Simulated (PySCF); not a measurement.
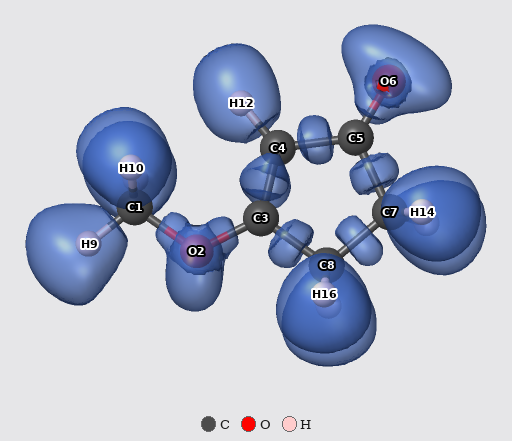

C6H8O2. Isosurface of the electron localisation function at 0.75 (blue), seen across its widest extent. Core shells and regions of very low density are left out.

Geometry: GFN2-xTB.

The calculation used PySCF 2.14.0, PBE0/pcSseg-1, SCF density, gas phase, non-relativistic.

Input file:

```
{"job": {"kind": "nmr", "xc": "PBE0", "basis": "pcSseg-1"}, "charge": 0, "multiplicity": 1}
C      2.579242     0.293901    -0.512392
O      1.384635    -0.168939    -1.110409
C      0.264029    -0.073912    -0.390648
C      0.063240     0.404597     0.850407
C     -1.338478     0.301133     1.215201
O     -1.857861     0.638285     2.254033
C     -2.071572    -0.324079     0.029634
C     -1.001017    -0.569787    -1.031933
H      3.366287     0.132336    -1.246201
H      2.509521     1.358326    -0.272758
H      2.802747    -0.266913     0.399112
H      0.795242     0.815477     1.520355
H     -2.560564    -1.241672     0.355157
H     -2.851450     0.357542    -0.308413
H     -0.900349    -1.624358    -1.292611
H     -1.191252    -0.022992    -1.956608
```

Run with:

```sh
OMP_NUM_THREADS=1 python probes_run.py task.json out
```

Describe the localisation domains.

Answer. The ELF exceeds this value in five regions between bonded C–C atoms (shared pairs), eight regions around hydrogen nuclei and two regions on O in which the atom's valence shell and bonds are merged.

Values along some short contacts:
C–O (1.21 Å): the ELF peaks at about 0.85 between the atoms; a multiple bond. C–C (1.35 Å): the ELF peaks at about 0.95 between the atoms (a multiple bond).

The PBE0/pcSseg-1 NMR shielding run behind this (16 atoms in its input) took 30 s on one thread of Arm Neoverse V1, with a peak memory of 0.79 GiB. The host was shared with other jobs, which can slow a run.
